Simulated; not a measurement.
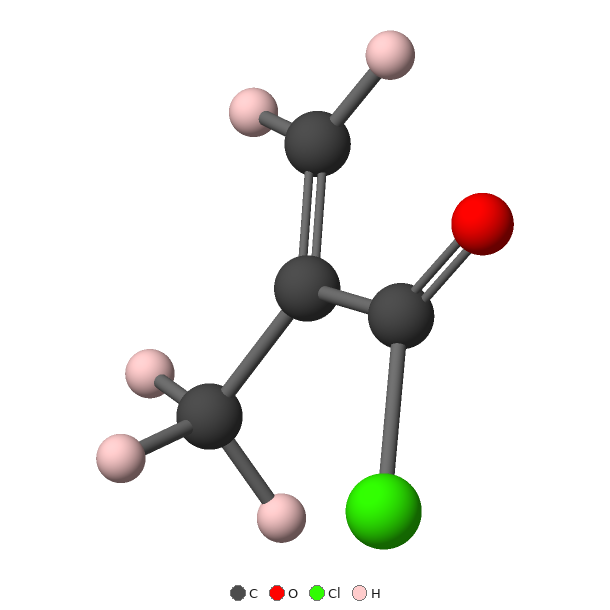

Harmonic vibrations computed with RKS PBE0-D4/def2-TZVP at a stationary point of the same level.

Question: Is this a minimum or a saddle point?

Answer: A minimum: no imaginary frequency, and the lowest mode lies at 34 cm⁻¹.

Question: How many vibrational modes are there, and where do they lie?

Answer: 27 modes: 34, 215, 243, 361, 380, 420, 472, 627, 636, 787, 919, 998, 999, 1026, 1069, 1304, 1403, 1435, 1467, 1480, 1699, 1864, 3062, 3128, 3149, 3171, 3268 cm⁻¹.

Run time: a run of the PBE0-D4/def2-TZVP vibrational analysis behind this (11 atoms in its input) needed 2.8 min (wall time) on 4 threads of Arm Neoverse V2. The host was shared, so the time is rough. The program was a development build.
